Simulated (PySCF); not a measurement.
```yaml
atoms:
  - { symbol: O, position_ang: [-0.8994, 2.2036, -0.8212] }
  - { symbol: C, position_ang: [-0.4132, 1.1685, -0.4143] }
  - { symbol: C, position_ang: [-1.0572, -0.2072, -0.3199] }
  - { symbol: C, position_ang: [0.0237, -1.1273, 0.2658] }
  - { symbol: C, position_ang: [1.1865, -0.2217, 0.4624] }
  - { symbol: N, position_ang: [0.8633, 1.0375, 0.0583] }
  - { symbol: H, position_ang: [-1.9440, -0.1446, 0.3110] }
  - { symbol: H, position_ang: [-1.3834, -0.5185, -1.3123] }
  - { symbol: H, position_ang: [0.2679, -1.9539, -0.4106] }
  - { symbol: H, position_ang: [-0.2951, -1.5833, 1.2096] }
  - { symbol: H, position_ang: [2.1516, -0.4730, 0.8460] }
  - { symbol: H, position_ang: [1.5004, 1.8193, 0.0992] }
```

Geometry: GFN2-xTB.

The calculation used UKS B3LYP, pcH-1 on C H N O, non-relativistic, mean-field spin-orbit, GIAO in PySCF 2.14.0, density-fitted response routines.

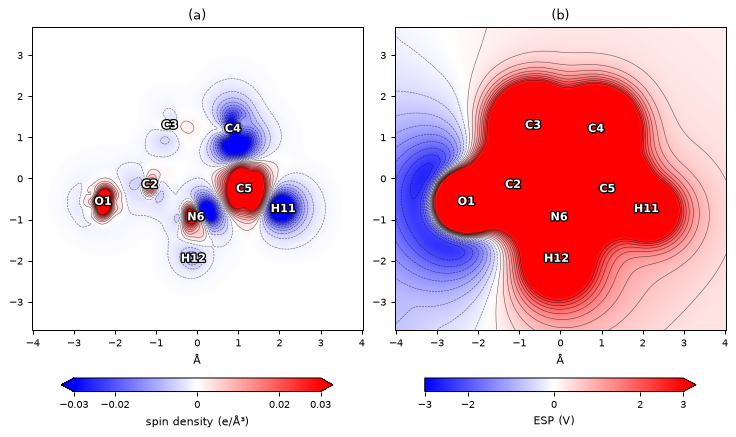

C$_{4}$H$_{6}$NO (SMILES O=C1CC[CH]N1) (doublet). (a) spin density (α minus β); (b) electrostatic potential on the plane of atoms C4, C5 and N6.

**What do the fields say about this system?**

The section cuts through O, C, N and H sites.
The unpaired spin (1 electron) lies mostly on C5 (about 0.6), N6 (about 0.1) and O1 (about 0.1), in electrons by Hirshfeld's partition.
Outside the dense part of the molecule the potential is most negative (−2.6 V) near O1.

Run time: the PySCF run behind this (12 atoms in its input) took 27 s (wall time) on one thread of Arm Neoverse V2, with a peak memory of 0.83 GiB. The host was shared with other jobs, which can slow a run.
